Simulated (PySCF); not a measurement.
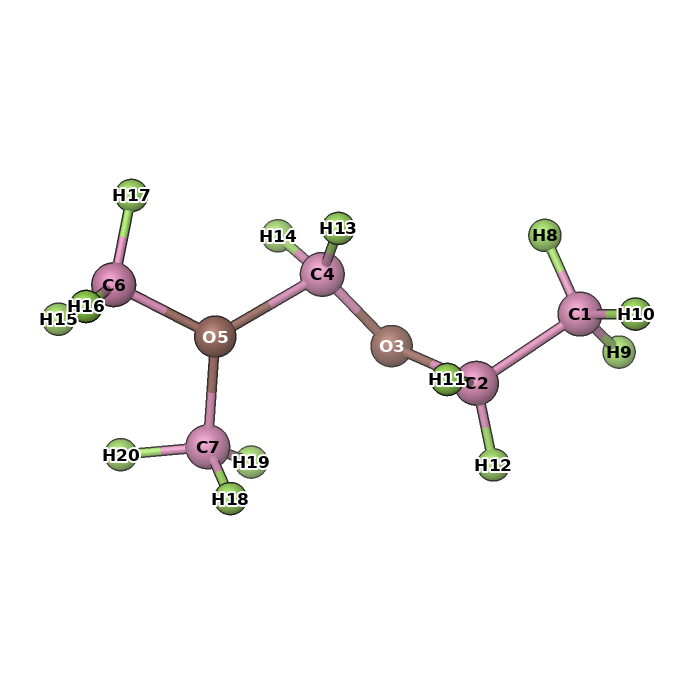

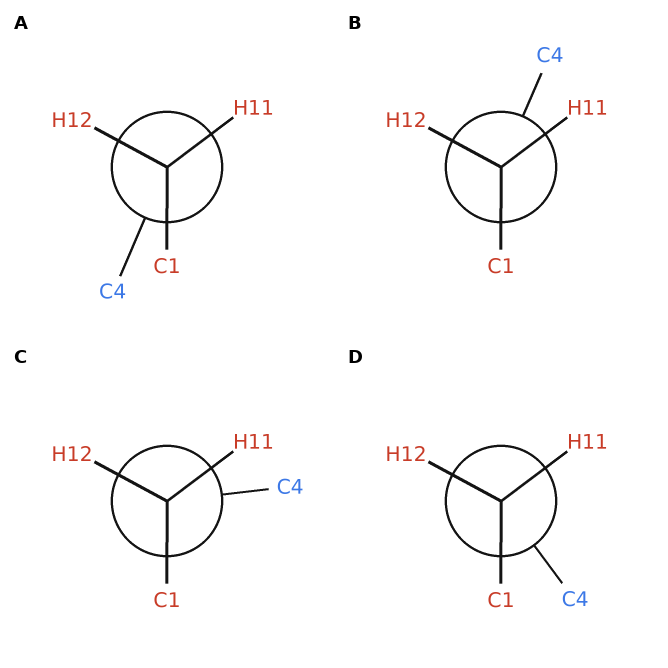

Depth is shown by fading: the farther an atom, the more it takes the colour of the background. Bonds that would overlap in a projection are set slightly apart. State: charge +1, singlet. Geometry: a frame of a GFN2-xTB molecular-dynamics simulation, not a minimum.

**Which Newman projection shows the view along C2–O3, with C2 in front?**

C. The torsion angle C1–C2–O3–C4 is −97°, about perpendicular.

Cost: the PBE0/pcSseg-1 NMR shielding run behind this (20 atoms in its input) took 16 s of wall time on one thread of Intel Xeon 6975P-C, with a peak memory of 0.85 GiB. The host was shared, so the time is rough.
